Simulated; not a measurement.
# HgC4F6: a short molecular-dynamics run

What does HgC4F6 do over 40 steps of 1.5 fs under a Nosé-Hoover thermostat at 100 K? The cell is a distorted structure of 11 atoms, taken as it stands, without a relaxation.

All numbers below are computed with an electronic-structure code (DFT PBE, plane waves, PAW, scalar-relativistic, no spin polarisation).

### Step 1. The system as given

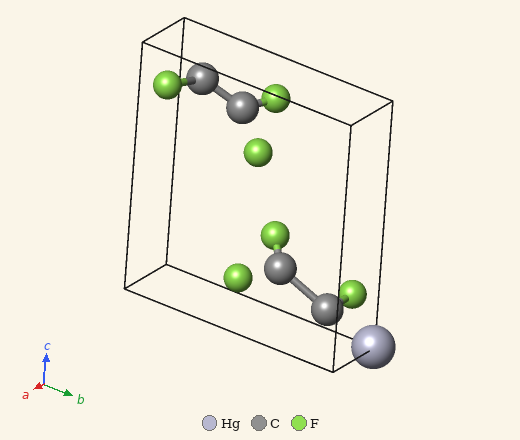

The starting structure, seen slightly off an axis (mercury light grey, carbon grey, fluorine green). Each atom of the cell is drawn once.

As a file:

```xyz
11
Lattice="4.8433 -0.0489 -0.0310 -1.7070 5.5235 -0.0366 -2.0790 -2.3761 5.5758" Properties=species:S:1:pos:R:3 pbc="T T T"
Hg    1.1056    3.0041    5.4175
C    -0.9407   -1.2219    4.4647
C     1.9725    4.4786    1.0009
F     0.3881   -1.7964    4.2106
F     0.7420    4.7381    1.3805
C    -1.3058   -0.0337    4.1451
C     2.0977    2.9743    1.4781
F    -0.1918    0.9463    3.4903
F     1.4164    2.4181    2.0596
F    -2.1313    0.5394    4.5571
F     3.4057    2.2553    1.0683
```

### Step 2. Dynamics

File input.yaml:

```yaml
crystal:
  lattice:
    - [4.843302, -0.048854, -0.030964]
    - [-1.707004, 5.523502, -0.036626]
    - [-2.07904, -2.376104, 5.575766]
  atoms:
    - { symbol: Hg, position: [0.994368, 0.975778, 0.983539] }
    - { symbol: C, position: [0.194657, 0.125782, 0.802647] }
    - { symbol: C, position: [0.805849, 0.89964, 0.1899] }
    - { symbol: F, position: [0.406755, 0.004206, 0.757451] }
    - { symbol: F, position: [0.606922, 0.973878, 0.257351] }
    - { symbol: C, position: [0.162303, 0.316413, 0.746392] }
    - { symbol: C, position: [0.784389, 0.663208, 0.273802] }
    - { symbol: F, position: [0.388561, 0.44624, 0.631072] }
    - { symbol: F, position: [0.667862, 0.605895, 0.377074] }
    - { symbol: F, position: [0.071286, 0.451318, 0.820669] }
    - { symbol: F, position: [0.966436, 0.503004, 0.200267] }
kpoints:
  mp_grid: { grid: [4, 3, 3] }
magnetization:
  spin_polarized: false
scf:
  occupations: { method: fermi_dirac, width: 0.1 }
hamiltonian:
  pseudopotentials: { kind: paw }
  xc: pbe
basis:
  ecutwfc: 420
md:
  timestep: 1.5
  n_steps: 40
  ensemble: nvt_nose_hoover
  temperature: 100.0
  initial_velocities: maxwell_boltzmann
  seed: 739992
```

The run is started by

```sh
dft run input.yaml --threads 2 --pin off --max-ram 2560MiB --backend cpu --events-out ev --progress --plain --runs-dir out
```

Log, cut to the lines that bear on the results:

```text
Warning: md: disabling space-group detection — thermal motion breaks the input geometry's symmetry, so no spatial operation reduces the k-mesh or symmetrises the density; time reversal is kept, so that k and −k are solved as one point where they differ and the mesh holds both, and exact [...]
Warning: RAYON_NUM_THREADS=2 ignored (pool sized by the plan → 2); use --threads N
[...]
Pseudopotentials: kind: paw
Pseudopotential: Hg, paw, valence charge 20, recommended cutoff 420 eV (normal), Hg.paw
Pseudopotential: C, paw, valence charge 4, recommended cutoff 420 eV (normal), C.paw
Pseudopotential: F, paw, valence charge 7, recommended cutoff 420 eV (normal), F.paw
Functional definition: PBE
[...]
Crystal: 11 atoms, lattice volume = 147.791 Å³
Basis set: ecut = 420 eV, 2897 PW (Γ), exchange–correlation on 72×80×90 points (8 copies of the dense FFT grid, shifted against one another)
Bands: 50, of which v1, the nominal top of the filled ones, is band 39 counted from 1 (38 counted from 0)
Symmetry: 1 space group operations
k-points: 19 of 36 (time reversal used)
[...]
SCF iter   1: F=—  HF=-19652.011892 eV  |F-HF|=—  |Δ(HF+E_count)|=         —  Δρ=1.17e-2  dr2=2.77e-1  ethr=1.77e-3  ⟨swp⟩=5.9  Hψ=4042  notcnv=0  defer=18
[...]
md step     0: t =     0.00 fs  T =   100.0 K  F+E_penalty+E_count = -19651.94091411 eV  E_kin = 0.129260 eV  conserved = -19651.81165411 eV  (11 SCF iters)
[...]
md step     1: t =     1.50 fs  T =  1299.3 K  F+E_penalty+E_count = -19653.66396392 eV  E_kin = 1.679510 eV  conserved = -19651.98331932 eV  (10 SCF iters)
[...]
SCF iter   1: F=—  HF=-19656.486821 eV  |F-HF|=—  |Δ(HF+E_count)|=         —  Δρ=1.74e-2  dr2=2.04e-1  ethr=2.58e-4  ⟨swp⟩=2.0  Hψ=4845  notcnv=0
```

### Step 3. More of the same log

The log, continued, cut to the lines that bear on the results:

```text
[...]
SCF iter   2: F=—  HF=-19656.437703 eV  |F-HF|=—  |Δ(HF+E_count)|=   4.91e-2  Δρ=8.46e-3  dr2=5.18e-2  ethr=2.58e-4  ⟨swp⟩=2.1  Hψ=1163  notcnv=0
[...]
md step     2: t =     3.00 fs  T =  3321.3 K  F+E_penalty+E_count = -19656.42210011 eV  E_kin = 4.293129 eV  conserved = -19652.10500704 eV  (11 SCF iters)
[...]
md step    11: t =    16.50 fs  T =  1221.5 K  F+E_penalty+E_count = -19655.20298658 eV  E_kin = 1.578895 eV  conserved = -19652.02698667 eV  (8 SCF iters)
[...]
md step    20: t =    30.00 fs  T =  1180.3 K  F+E_penalty+E_count = -19656.40766639 eV  E_kin = 1.525593 eV  conserved = -19652.03732515 eV  (10 SCF iters)
[...]
md step    29: t =    43.50 fs  T =  1725.9 K  F+E_penalty+E_count = -19658.25551520 eV  E_kin = 2.230959 eV  conserved = -19652.11162100 eV  (9 SCF iters)
[...]
md step    40: t =    60.00 fs  T =   268.1 K  F+E_penalty+E_count = -19657.35237391 eV  E_kin = 0.346498 eV  conserved = -19652.06154545 eV  (9 SCF iters)
SCF converged after 9 iterations
Free energy (F): -19657.352374 eV
[...]
E sigma→0 (E₀):  -19657.352374 eV
Entropy (-TS):   -0.000000 eV (-0.000 meV/atom)
Fermi energy:    4.945345 eV
[...]
--- Forces (eV/Å), atoms counted from 1 ---
  atom   1  Hg     0.11532160    -0.38559981     0.63790432
  atom   2  C      2.27454920    -2.88945273    -0.75234395
  atom   3  C     -2.23371824     1.68461673     0.56029233
  atom   4  F     -1.14143378     0.28501815     0.91551700
  atom   5  F      0.16598030     0.46574664    -0.52679054
  atom   6  C      4.42619422     3.39494158    -3.17625797
  atom   7  C      5.93170478    -4.29085832    -0.67382214
  atom   8  F     -1.47624318    -2.80740795     1.61393448
[...]
--- MD trajectory: 40 steps, t = 0.0 → 60.0 fs ---
  final state: T = 268.1 K   F+E_penalty+E_count = -19657.35237391 eV   E_kin = 0.346498 eV
  conserved energy: peak-to-peak 3.000e-1 eV (2.727e-2 eV/atom) over 60.0 fs
```

Run time: 3.8 min. Hardware: 2 threads of Arm Neoverse V2, shared host; peak memory 0.49 GiB.

### Step 4. The trajectory

The trajectory, every 3 steps (energies from step 0); msd is the mean square displacement from the start, the centre of mass held:

| time (fs) | T (K) | potential energy change (meV/atom) | conserved energy change (meV/atom) | msd C (Å²) | msd F (Å²) | msd Hg (Å²) |
| --- | --- | --- | --- | --- | --- | --- |
| 0.0 | 100 | 0.0 | 0.00 | 0.000 | 0.000 | 0.000 |
| 4.5 | 4490 | -553.6 | -25.70 | 0.014 | 0.003 | 0.000 |
| 9.0 | 2741 | -414.5 | -16.10 | 0.084 | 0.017 | 0.000 |
| 13.5 | 815 | -233.4 | -15.96 | 0.130 | 0.031 | 0.000 |
| 18.0 | 1725 | -366.3 | -21.79 | 0.105 | 0.038 | 0.000 |
| 22.5 | 2286 | -464.0 | -19.30 | 0.056 | 0.040 | 0.000 |
| 27.0 | 2132 | -493.8 | -21.19 | 0.034 | 0.038 | 0.000 |
| 31.5 | 744 | -359.4 | -18.13 | 0.045 | 0.033 | 0.000 |
| 36.0 | 1818 | -513.4 | -24.52 | 0.058 | 0.036 | 0.000 |
| 40.5 | 1635 | -528.2 | -19.31 | 0.080 | 0.046 | 0.000 |
| 45.0 | 1297 | -534.8 | -26.07 | 0.092 | 0.055 | 0.000 |
| 49.5 | 994 | -515.1 | -23.40 | 0.082 | 0.057 | 0.000 |
| 54.0 | 1638 | -627.2 | -25.52 | 0.052 | 0.052 | 0.000 |
| 58.5 | 514 | -518.3 | -23.07 | 0.042 | 0.049 | 0.000 |
| 60.0 | 268 | -492.0 | -22.72 | 0.040 | 0.048 | 0.000 |

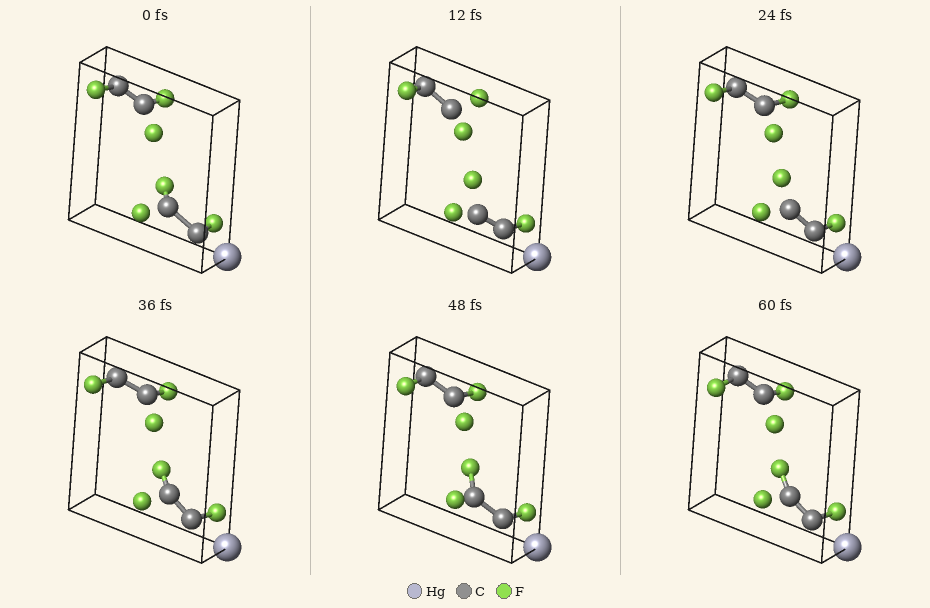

The system at six times, viewed slightly off an axis. Each atom of the cell is drawn once. Atoms are followed across the cell's faces. Sticks are the contacts of the first frame, kept unless stretched by 40 %.

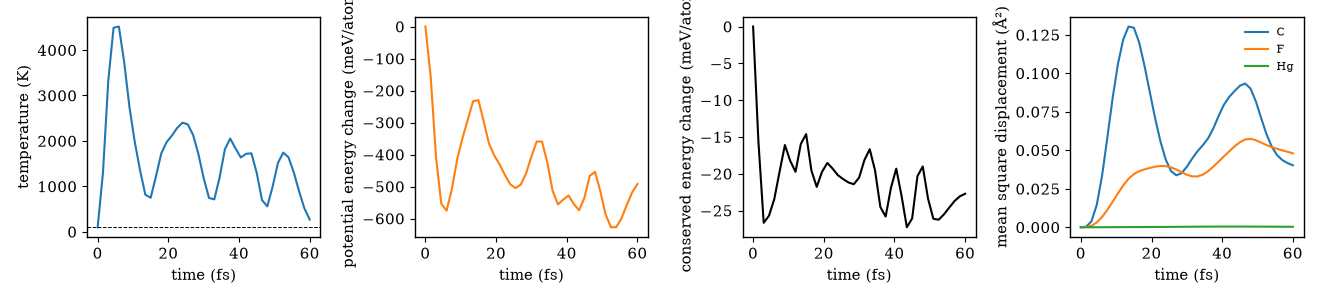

Traces against time; each panel has its own scale. The dashed line is the set temperature.

### Step 5. Frames from the trajectory

Extended XYZ, with forces in eV/Å:

```xyz
11
Lattice="4.843 -0.049 -0.031 -1.707 5.524 -0.037 -2.079 -2.376 5.576" Properties=species:S:1:pos:R:3:forces:R:3 pbc="T T T" time_fs=7.5 T=3736 dE=-5.5875
Hg    1.104    3.003    5.412   -0.827    0.189    0.659
C    -0.849   -1.285    4.446   -0.017    1.778   -0.653
C     1.980    4.297    1.058   -2.412    6.574   -1.973
F     0.347   -1.762    4.203    2.229   -1.074   -0.944
F     0.721    4.789    1.396    1.247   -0.481   -0.047
C    -1.051   -0.030    4.052   -1.892    3.006    1.356
C     2.329    3.159    1.329    0.148  -11.193    4.038
F    -0.233    0.923    3.504   -1.276   -1.855    0.703
F     1.315    2.297    2.165    2.303    1.754   -1.811
F    -2.241    0.617    4.595    2.235   -1.063   -1.703
F     3.362    2.284    1.092   -1.737    2.364    0.376
11
Lattice="4.843 -0.049 -0.031 -1.707 5.524 -0.037 -2.079 -2.376 5.576" Properties=species:S:1:pos:R:3:forces:R:3 pbc="T T T" time_fs=15.0 T=749 dE=-2.5299
Hg    1.102    3.003    5.408   -0.399    0.634    0.193
C    -0.778   -1.273    4.409   -2.655    2.610    0.388
C     1.920    4.271    1.069    2.331   -0.450   -1.220
F     0.375   -1.761    4.169    4.215   -2.298   -1.290
F     0.722    4.825    1.411    0.874   -1.238    0.328
C    -0.873    0.003    4.022   -7.489   -3.715    4.928
C     2.522    3.095    1.285  -15.077    8.818    4.455
F    -0.281    0.888    3.516    3.494    4.660   -3.054
F     1.253    2.205    2.239    1.792    1.032   -1.240
F    -2.324    0.688    4.605    2.678   -1.378   -1.315
F     3.312    2.334    1.118   10.235   -8.674   -2.173
11
Lattice="4.843 -0.049 -0.031 -1.707 5.524 -0.037 -2.079 -2.376 5.576" Properties=species:S:1:pos:R:3:forces:R:3 pbc="T T T" time_fs=22.5 T=2286 dE=-5.1036
Hg    1.099    3.004    5.405    0.140    0.805   -0.116
C    -0.797   -1.223    4.401    1.990   -3.930    0.827
C     1.908    4.312    1.021    0.633    0.017   -0.317
F     0.492   -1.809    4.110   -1.835    1.174   -0.095
F     0.748    4.828    1.430   -0.237    0.050    0.163
C    -0.989    0.010    4.142   -2.566    6.030   -0.759
C     2.291    3.126    1.413   -0.059   -6.223    1.808
F    -0.260    0.933    3.475   -1.225   -1.606    1.179
F     1.253    2.161    2.266    3.036    2.728   -2.346
F    -2.320    0.709    4.576    3.535   -2.020   -1.319
F     3.418    2.262    1.109   -3.413    2.975    0.976
11
Lattice="4.843 -0.049 -0.031 -1.707 5.524 -0.037 -2.079 -2.376 5.576" Properties=species:S:1:pos:R:3:forces:R:3 pbc="T T T" time_fs=30.0 T=1180 dE=-4.4668
Hg    1.096    3.007    5.403    0.630    0.280    0.229
C    -0.761   -1.281    4.423   -0.632    4.156   -0.680
C     1.934    4.303    0.982   -0.868   -4.944    2.991
F     0.557   -1.827    4.054   -2.552    1.867    0.343
F     0.766    4.831    1.451   -0.479    0.809   -0.120
C    -1.170    0.179    4.229    8.499   -7.372   -2.178
C     2.035    2.997    1.587    4.988    2.890   -4.430
F    -0.268    0.945    3.462   -1.906   -0.692    1.421
F     1.326    2.188    2.232   -0.582   -0.534    0.509
F    -2.239    0.684    4.520   -3.678    1.969    0.706
F     3.453    2.247    1.119   -3.420    1.572    1.209
11
Lattice="4.843 -0.049 -0.031 -1.707 5.524 -0.037 -2.079 -2.376 5.576" Properties=species:S:1:pos:R:3:forces:R:3 pbc="T T T" time_fs=37.5 T=2052 dE=-6.1146
Hg    1.095    3.010    5.401    0.171   -0.451    0.704
C    -0.744   -1.192    4.420    0.686   -1.750    0.448
C     1.927    4.139    1.047   -1.157    5.246   -1.404
F     0.545   -1.793    4.015   -2.523    1.826    0.525
F     0.771    4.850    1.467    0.540   -0.578   -0.308
C    -1.053    0.087    4.227    0.435    0.857   -1.665
C     2.033    2.987    1.556    5.505   -3.879   -1.257
F    -0.320    0.934    3.486    0.017   -0.385    0.518
F     1.363    2.182    2.228   -1.356   -1.273    1.358
F    -2.229    0.694    4.480    0.713   -1.003    0.201
F     3.392    2.280    1.159   -3.032    1.390    0.881
11
Lattice="4.843 -0.049 -0.031 -1.707 5.524 -0.037 -2.079 -2.376 5.576" Properties=species:S:1:pos:R:3:forces:R:3 pbc="T T T" time_fs=45.0 T=1297 dE=-5.8832
Hg    1.095    3.012    5.402   -0.065   -0.409    0.734
C    -0.702   -1.209    4.440   -0.371   -1.672    0.580
C     1.874    4.164    1.067    2.496   -0.612   -0.868
F     0.476   -1.721    3.993    0.475   -0.278   -0.125
F     0.786    4.853    1.474   -0.438   -0.821    0.384
C    -0.906    0.040    4.154   -5.936    0.377    2.160
C     2.254    2.894    1.449   -9.379    5.329    2.478
F    -0.360    0.921    3.515    3.416    2.915   -2.775
F     1.353    2.130    2.268    1.524    0.911   -1.242
F    -2.227    0.689    4.458    1.789   -1.875    0.228
F     3.272    2.337    1.214    6.489   -3.865   -1.554
11
Lattice="4.843 -0.049 -0.031 -1.707 5.524 -0.037 -2.079 -2.376 5.576" Properties=species:S:1:pos:R:3:forces:R:3 pbc="T T T" time_fs=52.5 T=1744 dE=-6.8999
Hg    1.095    3.013    5.404    0.007   -0.652    0.779
C    -0.691   -1.290    4.484   -2.962    4.810   -0.540
C     1.903    4.228    1.032    0.942   -2.245    0.600
F     0.433   -1.668    3.969    2.786   -1.505   -0.827
F     0.788    4.836    1.488   -0.645   -0.012    0.115
C    -0.997    0.045    4.155   -0.975   -1.545    0.692
C     2.143    2.927    1.463   -0.387    1.135    0.203
F    -0.320    0.967    3.484    0.625   -0.910    0.033
F     1.379    2.111    2.271    0.783    1.514   -1.226
F    -2.181    0.638    4.444    0.216   -0.830    0.418
F     3.305    2.307    1.229   -0.390    0.241   -0.248
11
Lattice="4.843 -0.049 -0.031 -1.707 5.524 -0.037 -2.079 -2.376 5.576" Properties=species:S:1:pos:R:3:forces:R:3 pbc="T T T" time_fs=60.0 T=268 dE=-5.4115
Hg    1.095    3.012    5.407    0.115   -0.386    0.638
C    -0.771   -1.207    4.498    2.275   -2.889   -0.752
C     1.966    4.216    1.016   -2.234    1.685    0.560
F     0.453   -1.654    3.934   -1.141    0.285    0.916
F     0.774    4.822    1.502    0.166    0.466   -0.527
C    -1.111   -0.012    4.185    4.426    3.395   -3.176
C     1.959    3.021    1.506    5.932   -4.291   -0.674
F    -0.263    0.994    3.449   -1.476   -2.807    1.614
F     1.418    2.132    2.244   -1.293    0.735    0.281
F    -2.149    0.581    4.446   -4.256    2.091    1.200
F     3.372    2.260    1.223   -2.514    1.717   -0.080
```

### Step 6. Outcome

```
                              quantity                            value
                                length               40 steps of 1.5 fs
      temperature, first and last step                    100 and 268 K
              temperature, second half  mean 1240 K, from 268 to 2052 K
         potential energy, second half     -514 meV/atom from the start
largest change of the conserved energy                   27.27 meV/atom
 mean square displacement, second half    C 0.064, F 0.047, Hg 0.000 Å²
```

**Reading.** Against a set 100 K the second half averages 1240 K with a spread of 507 K (in equilibrium 11 atoms would scatter by about 26 K, over a far longer run); the potential energy of that half lies 514 meV/atom under the start, and the run is not yet in equilibrium. The conserved energy strays from its start by at most 27.27 meV/atom, 14 % of the mean kinetic energy, which is poor: the step of 1.5 fs is too long for the fastest motion. The farthest move is 0.48 Å against a typical spacing of 1.3 Å: a large displacement, and the run is too short to tell whether atoms leave their places. A run of 60 fs with 11 atoms shows the motion but fixes no equilibrium value.
